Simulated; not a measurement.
**Cl3HSn···NH3: density, localisation and related maps**

Input file:

```
crystal:
  periodic: [false, false, false]
  atoms:
    - { symbol: Sn, position_ang: [-0.973845, 0.798196, -0.370044] }
    - { symbol: H, position_ang: [-1.058403, -0.879509, -0.129106] }
    - { symbol: Cl, position_ang: [-1.91917, 1.270787, -2.451146] }
    - { symbol: Cl, position_ang: [-2.213098, 1.923345, 1.251586] }
    - { symbol: Cl, position_ang: [1.122247, 1.813691, -0.452853] }
    - { symbol: H, position_ang: [0.475047, -1.784364, 0.602462] }
    - { symbol: "N", position_ang: [1.425897, -1.426425, 0.598733] }
    - { symbol: H, position_ang: [1.501791, -0.667157, 1.271519] }
    - { symbol: H, position_ang: [1.639634, -1.048664, -0.321151] }
basis:
  gaussian: { orbitals: def2-SVP }
hamiltonian:
  xc: pbe0
  dispersion: d4
relax:
  f_tol: 0.03
  max_steps: 50
output:
  orbitals: {}
```

Command:

```sh
dft run input.yaml --threads 2 --pin off --max-ram 3072MiB --backend cpu --events-out ev --progress --plain --runs-dir out
```

The fields are those of the relaxed geometry.

Core potentials replace the inner electrons of Sn.

Method: RKS PBE0-D4/def2-SVP.

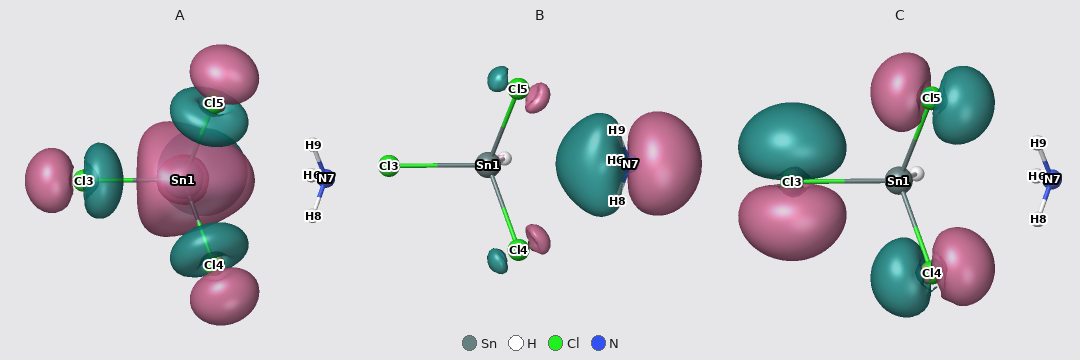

Figure 1. Three frontier orbitals at ±0.1 Å⁻³ᐟ² (teal and pink are the two phases), in no order.

### Which picture is the HOMO−1, the HOMO and the LUMO?

C is the HOMO−1 (−9.25 eV). By Hirshfeld shares it lies mainly on Cl3 (about 60 %), Cl4 (about 15 %) and Cl5 (about 15 %). B is the HOMO (−7.61 eV). By Hirshfeld shares it lies mainly on N7 (about 75 %); largely a lone pair of N7. A is the LUMO (−2.50 eV). Its weight (Hirshfeld) is mainly on Sn1 (about 40 %), Cl4 (about 15 %), Cl5 (about 15 %), H2 (about 15 %) and Cl3 (about 15 %).

### What is the HOMO–LUMO gap?

5.11 eV between the orbital energies.

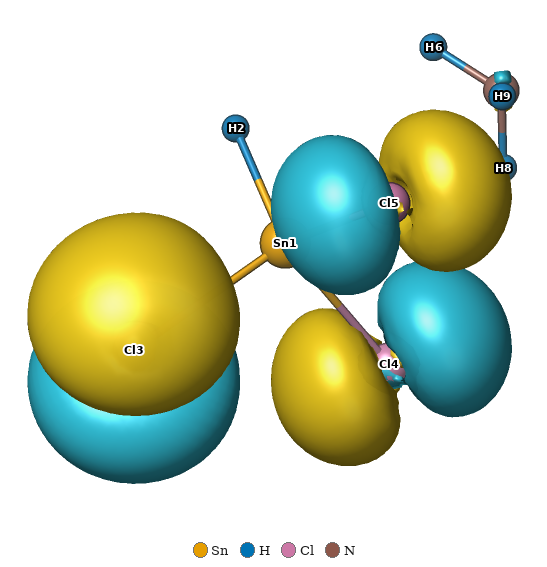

Figure 2. The HOMO−1 at ±0.08 Å⁻³ᐟ² (yellow and cyan are the two phases), seen at an oblique angle.

### Describe this orbital and give its energy.

Its weight (Hirshfeld) is mainly on Cl3 (about 60 %), Cl4 (about 15 %) and Cl5 (about 15 %). Its energy is −9.25 eV.

Cost: the PBE0-D4/def2-SVP relaxation behind this (9 atoms in its input) needed 85 s of wall time on 2 threads of Arm Neoverse V1, with a peak memory of 0.3 GiB. The host was shared with other jobs. The program was a development build.
